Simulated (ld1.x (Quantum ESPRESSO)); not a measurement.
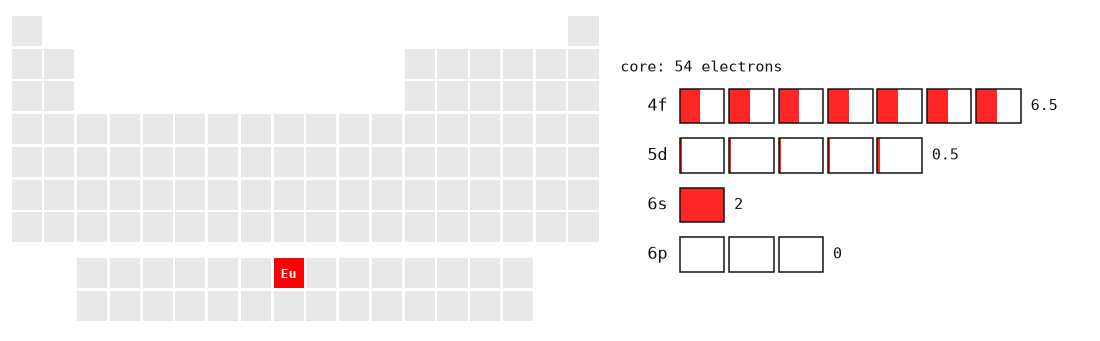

Left, the place of europium in the periodic table; right, the valence shells of the reference configuration: a box for each of the 2l + 1 orbitals, shaded by the share of the shell that is filled, with the electron count at the right.

# Run report: Eu, pseudopotential generation (part 1 of 2)

System: europium (Eu, Z = 63), core [Xe], reference valence 4f6.5 5d0.5 6s2 6p0, valence charge 9.
Method: TM potential, PBE, scalar-relativistic, made with ld1.x (Quantum ESPRESSO) 7.5.

## Summary

- outcome: generated, with a ghost state
- cutoffs needed: over 300 Ry and over 300 Ry (the cutoffs, on a coarse ladder, from which the occupation-weighted sum of valence levels, in a spherical-Bessel basis at the reference potential, stays within 10 and 1 mRy of its value at 400 Ry); ghost states and empty shells don't enter this sum
- ghost test: ghost states below the valence levels: s at -1522.0 eV, p at -997.8 eV, s at -434.8 eV, d at -342.5 eV, p at -139.7 eV (the first five of each kind) (spherical-Bessel basis up to 400 Ry, 20 bohr box)
- configuration tests: 1 of 7 tests not solved
- largest excitation error among the tests solved: -4302 meV (all-electron minus pseudo) for 4f5 5d0 6s0 6p0
- clearest signs, in the scattering phases, of states that the all-electron atom lacks: p near 1.3 Ry
- range over which the phases arctan(r u′/u) at the test radius agree within 0.05 rad (a looser test near the poles than one of phase shifts): s: up to about 1.1 Ry; p: between about -1.8 and 0.4 Ry; d: up to about 2.9 Ry; f: not judged, since its reference level lies on a steep step
- hardware: 1 CPU thread, shared host
- wall time: 2.3 s

## Notes

The potential has a bound ghost state, so it can't be used as it stands. An excitation error of 4302 meV in its own tests makes this a poorly transferable potential.

## Input
```
 &input
   title='Eu', zed=63., rel=1, dft='PBE', iswitch=3,
   config='[Xe] 4f6.5 5d0.5 6s2 6p0',
   nld=4, rlderiv=4.55, eminld=-2.0, emaxld=5.0, deld=0.02
 /
 &inputp
   pseudotype=2, tm=.true., lloc=3,
   nlcc=.true., new_core_ps=.true.,
   file_pseudopw='Eu.UPF', file_wfcaegen='ae.wfc', file_wfcncgen='nc.wfc', file_beta='beta', file_chi='chi'
 /
4
6S  1  0   2.00   0.00  3.40  3.40  0.0
6P  2  1   0.00   0.00  4.20  4.20  0.0
5D  3  2   0.50   0.00  2.80  2.80  0.0
4F  4  3   6.50   0.00  0.80  0.80  0.0
 &test
   configts(1)='4f6.5 5d0.5 6s2 6p0'
 /
```

## Input of the test run
```
 &input
   title='Eu', zed=63., rel=1, dft='PBE', iswitch=2,
   config='[Xe] 4f6.5 5d0.5 6s2 6p0'
 /
 &test
   file_pseudo='Eu.UPF', nconf=8,
   configts(1)='4f6.5 5d0.5 6s2 6p0',
   configts(2)='4f7 5d0 6s2 6p0',
   configts(3)='4f7 5d0 6s1 6p0',
   configts(4)='4f7 5d0 6s0 6p0',
   configts(5)='4f5 5d0 6s0 6p0',
   configts(6)='4f6 5d0 6s0 6p0',
   configts(7)='4f8 5d0 6s0 6p0',
   configts(8)='4f7 5d0.5 6s1.5 6p0'
 /
```

Run as:
```bash
ld1.x < Eu.in > Eu.out
```

## Output
```
     Program LD1 v.7.5
     --------------------------- All-electron run ----------------------------

     Eu
     scalar relativistic calculation

     atomic number is 63.00
     dft =PBE   lsd =0 sic =0 latt =0  beta=0.20 tr2=1.0E-14
     Exchange-correlation= PBE
                           (   1   4   3   4   0   0   0)
     mesh =1261 r(mesh) = 100.16965 a.u. xmin = -7.00 dx = 0.01250
     1 Ry =  13.60569312 eV, c = 137.03599908

     n l     nl                  e(Ry)          e(Ha)          e(eV)
     1 0     1S 1( 2.00)     -3555.4554     -1777.7277    -48374.4354
     2 0     2S 1( 2.00)      -584.0479      -292.0240     -7946.3765
     2 1     2P 1( 6.00)      -520.3528      -260.1764     -7079.7610
     3 0     3S 1( 2.00)      -128.7343       -64.3671     -1751.5192
     3 1     3P 1( 6.00)      -108.9156       -54.4578     -1481.8723
     4 0     4S 1( 2.00)       -25.7558       -12.8779      -350.4249
     4 1     4P 1( 6.00)       -19.2329        -9.6165      -261.6776
     3 2     3D 1(10.00)       -82.4330       -41.2165     -1121.5581
     5 0     5S 1( 2.00)        -3.4137        -1.7068       -46.4457
     5 1     5P 1( 6.00)        -1.8536        -0.9268       -25.2200
     4 2     4D 1(10.00)       -10.1475        -5.0737      -138.0636
     4 3     4F 1( 6.50)        -0.3984        -0.1992        -5.4206
     5 2     5D 1( 0.50)        -0.1548        -0.0774        -2.1059
     6 0     6S 1( 2.00)        -0.2844        -0.1422        -3.8690
     6 1     6P 1( 0.00)        -0.0944        -0.0472        -1.2841

     final scf error:  8.5E-15 reached in  37 iterations

     Etot =  -21688.051808 Ry,  -10844.025904 Ha, -295080.977339 eV

     Ekin =   23237.188080 Ry,   11618.594040 Ha,  316158.050063 eV
     Encl =  -52852.079745 Ry,  -26426.039872 Ha, -719089.177918 eV
     Eh   =    8410.506874 Ry,    4205.253437 Ha,  114430.775540 eV
     Exc  =    -483.667018 Ry,    -241.833509 Ha,   -6580.625024 eV

     normalization and overlap integrals

     s(1S/1S) =  1.000000  <r> =   0.0223  <r2> =    0.0007  r(max) =   0.0142
     s(2S/2S) =  1.000000  <r> =   0.0951  <r2> =    0.0107  r(max) =   0.0806
     s(2P/2P) =  1.000000  <r> =   0.0839  <r2> =    0.0086  r(max) =   0.0652
     s(3S/3S) =  1.000000  <r> =   0.2495  <r2> =    0.0711  r(max) =   0.2275
     s(3P/3P) =  1.000000  <r> =   0.2480  <r2> =    0.0713  r(max) =   0.2247
     s(4S/4S) =  1.000000  <r> =   0.5657  <r2> =    0.3611  r(max) =   0.5256
     s(4P/4P) =  1.000000  <r> =   0.5989  <r2> =    0.4078  r(max) =   0.5526
     s(3D/3D) =  1.000000  <r> =   0.2260  <r2> =    0.0600  r(max) =   0.1839
     s(5S/5S) =  1.000000  <r> =   1.3704  <r2> =    2.1132  r(max) =   1.2298
     s(5P/5P) =  1.000000  <r> =   1.6098  <r2> =    2.9480  r(max) =   1.3936
     s(4D/4D) =  1.000000  <r> =   0.6528  <r2> =    0.4945  r(max) =   0.5737
     s(4F/4F) =  1.000000  <r> =   0.9302  <r2> =    1.1708  r(max) =   0.5882
     s(5D/5D) =  1.000000  <r> =   3.0699  <r2> =   11.7970  r(max) =   2.0531
     s(6S/6S) =  1.000000  <r> =   4.1459  <r2> =   19.5426  r(max) =   3.5144
     s(6P/6P) =  1.000000  <r> =   5.8351  <r2> =   39.2733  r(max) =   4.7439

     ------------------------ End of All-electron run ------------------------

     --------------------- Generating NC pseudopotential ---------------------

      Generating local pot.: lloc=3, matching radius rcloc =   0.8000

      Computing core charge for nlcc:

       r > 2.42 : true rho core
      Core charge pseudized with two Bessel functions
      Integrated core pseudo-charge :   9.17

      Wfc   6S  rcut= 3.428  Using Troullier-Martins method

      Wfc   6P  rcut= 4.187  Using Troullier-Martins method

      Wfc   5D  rcut= 2.806  Using Troullier-Martins method

     ------------------- End of pseudopotential generation -------------------

     --------------------------- All-electron run ----------------------------

     Eu
     scalar relativistic calculation

     atomic number is 63.00
     dft =PBE   lsd =0 sic =0 latt =0  beta=0.20 tr2=1.0E-14
     Exchange-correlation= PBE
                           (   1   4   3   4   0   0   0)
     mesh =1261 r(mesh) = 100.16965 a.u. xmin = -7.00 dx = 0.01250
     1 Ry =  13.60569312 eV, c = 137.03599908

     n l     nl                  e(Ry)          e(Ha)          e(eV)
     1 0     1S 1( 2.00)     -3555.4554     -1777.7277    -48374.4354
     2 0     2S 1( 2.00)      -584.0479      -292.0240     -7946.3765
     2 1     2P 1( 6.00)      -520.3528      -260.1764     -7079.7610
     3 0     3S 1( 2.00)      -128.7343       -64.3671     -1751.5192
     3 1     3P 1( 6.00)      -108.9156       -54.4578     -1481.8723
     4 0     4S 1( 2.00)       -25.7558       -12.8779      -350.4249
     4 1     4P 1( 6.00)       -19.2329        -9.6165      -261.6776
     3 2     3D 1(10.00)       -82.4330       -41.2165     -1121.5581
     5 0     5S 1( 2.00)        -3.4137        -1.7068       -46.4457
     5 1     5P 1( 6.00)        -1.8536        -0.9268       -25.2200
     4 2     4D 1(10.00)       -10.1475        -5.0737      -138.0636
     4 3     4F 1( 6.50)        -0.3984        -0.1992        -5.4206
     5 2     5D 1( 0.50)        -0.1548        -0.0774        -2.1059
     6 0     6S 1( 2.00)        -0.2844        -0.1422        -3.8690
     6 1     6P 1( 0.00)        -0.0944        -0.0472        -1.2841

     final scf error:  8.5E-15 reached in  37 iterations

     Etot =  -21688.051808 Ry,  -10844.025904 Ha, -295080.977339 eV

     Ekin =   23237.188080 Ry,   11618.594040 Ha,  316158.050063 eV
     Encl =  -52852.079745 Ry,  -26426.039872 Ha, -719089.177918 eV
     Eh   =    8410.506874 Ry,    4205.253437 Ha,  114430.775540 eV
     Exc  =    -483.667018 Ry,    -241.833509 Ha,   -6580.625024 eV

     normalization and overlap integrals

     s(1S/1S) =  1.000000  <r> =   0.0223  <r2> =    0.0007  r(max) =   0.0142
     s(2S/2S) =  1.000000  <r> =   0.0951  <r2> =    0.0107  r(max) =   0.0806
     s(2P/2P) =  1.000000  <r> =   0.0839  <r2> =    0.0086  r(max) =   0.0652
     s(3S/3S) =  1.000000  <r> =   0.2495  <r2> =    0.0711  r(max) =   0.2275
     s(3P/3P) =  1.000000  <r> =   0.2480  <r2> =    0.0713  r(max) =   0.2247
     s(4S/4S) =  1.000000  <r> =   0.5657  <r2> =    0.3611  r(max) =   0.5256
     s(4P/4P) =  1.000000  <r> =   0.5989  <r2> =    0.4078  r(max) =   0.5526
     s(3D/3D) =  1.000000  <r> =   0.2260  <r2> =    0.0600  r(max) =   0.1839
     s(5S/5S) =  1.000000  <r> =   1.3704  <r2> =    2.1132  r(max) =   1.2298
     s(5P/5P) =  1.000000  <r> =   1.6098  <r2> =    2.9480  r(max) =   1.3936
     s(4D/4D) =  1.000000  <r> =   0.6528  <r2> =    0.4945  r(max) =   0.5737
     s(4F/4F) =  1.000000  <r> =   0.9302  <r2> =    1.1708  r(max) =   0.5882
     s(5D/5D) =  1.000000  <r> =   3.0699  <r2> =   11.7970  r(max) =   2.0531
     s(6S/6S) =  1.000000  <r> =   4.1459  <r2> =   19.5426  r(max) =   3.5144
     s(6P/6P) =  1.000000  <r> =   5.8351  <r2> =   39.2733  r(max) =   4.7439

     ------------------------ End of All-electron run ------------------------

     Computing logarithmic derivative in   4.54094
     Computing logarithmic derivative in   4.54094
     Computing the partial wave expansion
     R is outside the sphere for l=    0 j= 0.00
     R is outside the sphere for l=    1 j= 0.00
     R is outside the sphere for l=    2 j= 0.00
       no projector for channel:   3

     ---------------------- Testing the pseudopotential ----------------------

     Eu
     scalar relativistic calculation

     atomic number is 63.00   valence charge is  9.00
     dft =PBE   lsd =0 sic =0 latt =0  beta=0.20 tr2=1.0E-14
     mesh =1261 r(mesh) = 100.16965 xmin = -7.00 dx = 0.01250

     n l     nl             e AE (Ry)        e PS (Ry)    De AE-PS (Ry)
     4 3     4F   1( 6.50)       -0.39840       -0.39796       -0.00044
     3 2     5D   1( 0.50)       -0.15478       -0.15478       -0.00000
     1 0     6S   1( 2.00)       -0.28437       -0.28437        0.00000
     2 1     6P   1( 0.00)       -0.09438       -0.09438       -0.00000

     eps = 8.5E-15  iter = 24

     Etot =  -21688.051808 Ry,  -10844.025904 Ha, -295080.977339 eV
     Etotps =   -64.607352 Ry,     -32.303676 Ha,    -879.027804 eV

     Ekin =     218.775330 Ry,     109.387665 Ha,    2976.590004 eV
     Encl =    -314.262369 Ry,    -157.131184 Ha,   -4275.757352 eV
     Ehrt =      53.761874 Ry,      26.880937 Ha,     731.467566 eV
     Ecxc =     -23.625733 Ry,     -11.812867 Ha,    -321.444478 eV
     (Ecc =      -9.504581 Ry,      -4.752290 Ha,    -129.316408 eV)
     Epseu=       0.743546 Ry,       0.371773 Ha,      10.116456 eV

     ---------------------- End of pseudopotential test ----------------------
```

## Output of the test run (extracts)
```
     ---------------------- Testing the pseudopotential ----------------------

     Eu
     scalar relativistic calculation

     atomic number is 63.00   valence charge is  9.00
     dft =PBE   lsd =0 sic =0 latt =0  beta=0.20 tr2=1.0E-14
     mesh =1261 r(mesh) = 100.16965 xmin = -7.00 dx = 0.01250

     n l     nl             e AE (Ry)        e PS (Ry)    De AE-PS (Ry)
     4 3     4F   1( 6.50)       -0.39840       -0.39796       -0.00044
     3 2     5D   1( 0.50)       -0.15478       -0.15478       -0.00000
     1 0     6S   1( 2.00)       -0.28437       -0.28437        0.00000
     2 1     6P   1( 0.00)       -0.09438       -0.09438       -0.00000

     eps = 5.9E-15  iter = 26

     Etot =  -21688.051808 Ry,  -10844.025904 Ha, -295080.977338 eV
     Etotps =   -64.607352 Ry,     -32.303676 Ha,    -879.027810 eV

     Ekin =     218.775332 Ry,     109.387666 Ha,    2976.590025 eV
     Encl =    -314.262371 Ry,    -157.131186 Ha,   -4275.757382 eV
     Ehrt =      53.761875 Ry,      26.880937 Ha,     731.467569 eV
     Ecxc =     -23.625733 Ry,     -11.812867 Ha,    -321.444478 eV
     (Ecc =      -9.504581 Ry,      -4.752290 Ha,    -129.316408 eV)
     Epseu=       0.743546 Ry,       0.371773 Ha,      10.116456 eV

     ---------------------- End of pseudopotential test ----------------------

     ---------------------- Testing the pseudopotential ----------------------

     Eu
     scalar relativistic calculation

     atomic number is 63.00   valence charge is  9.00
     dft =PBE   lsd =0 sic =0 latt =0  beta=0.20 tr2=1.0E-14
     mesh =1261 r(mesh) = 100.16965 xmin = -7.00 dx = 0.01250

     n l     nl             e AE (Ry)        e PS (Ry)    De AE-PS (Ry)
     4 3     4F   1( 7.00)       -0.19965       -0.15458       -0.04507  !
     3 2     5D   1( 0.00)       -0.11443       -0.10783       -0.00659  !
     1 0     6S   1( 2.00)       -0.26626       -0.26769        0.00143
     2 1     6P   1( 0.00)       -0.08792       -0.08792        0.00000

     eps = 4.2E-15  iter = 22

     Etot =  -21688.134426 Ry,  -10844.067213 Ha, -295082.101416 eV
     Etotps =   -64.677885 Ry,     -32.338942 Ha,    -879.987449 eV
     dEtot_ae =      -0.082618 Ry
     dEtot_ps =      -0.070532 Ry,   Delta E=      -0.012086 Ry

     Ekin =     223.701711 Ry,     111.850855 Ha,    3043.616830 eV
     Encl =    -320.456659 Ry,    -160.228330 Ha,   -4360.034963 eV
     Ehrt =      55.501213 Ry,      27.750606 Ha,     755.132469 eV
     Ecxc =     -23.965528 Ry,     -11.982764 Ha,    -326.067617 eV
     (Ecc =      -9.504581 Ry,      -4.752290 Ha,    -129.316408 eV)
     Epseu=       0.541379 Ry,       0.270689 Ha,       7.365832 eV

     ---------------------- End of pseudopotential test ----------------------

     ---------------------- Testing the pseudopotential ----------------------

     Eu
     scalar relativistic calculation

     atomic number is 63.00   valence charge is  9.00
     dft =PBE   lsd =0 sic =0 latt =0  beta=0.20 tr2=1.0E-14
     mesh =1261 r(mesh) = 100.16965 xmin = -7.00 dx = 0.01250

     n l     nl             e AE (Ry)        e PS (Ry)    De AE-PS (Ry)
     4 3     4F   1( 7.00)       -0.65419       -0.60465       -0.04954  !
     3 2     5D   1( 0.00)       -0.52385       -0.51625       -0.00760  !
     1 0     6S   1( 1.00)       -0.62670       -0.62956        0.00286
     2 1     6P   1( 0.00)       -0.39243       -0.39606        0.00362

     eps = 2.1E-15  iter = 16

     Etot =  -21687.692061 Ry,  -10843.846031 Ha, -295076.082731 eV
     Etotps =   -64.233342 Ry,     -32.116671 Ha,    -873.939143 eV
     dEtot_ae =       0.359747 Ry
     dEtot_ps =       0.374010 Ry,   Delta E=      -0.014263 Ry

     Ekin =     224.160048 Ry,     112.080024 Ha,    3049.852822 eV
     Encl =    -316.796077 Ry,    -158.398039 Ha,   -4310.230208 eV
     Ehrt =      51.740525 Ry,      25.870262 Ha,     703.965702 eV
     Ecxc =     -23.694425 Ry,     -11.847212 Ha,    -322.379071 eV
     (Ecc =      -9.504581 Ry,      -4.752290 Ha,    -129.316408 eV)
     Epseu=       0.356587 Ry,       0.178293 Ha,       4.851611 eV

     ---------------------- End of pseudopotential test ----------------------
```

(Continued in part 2.)
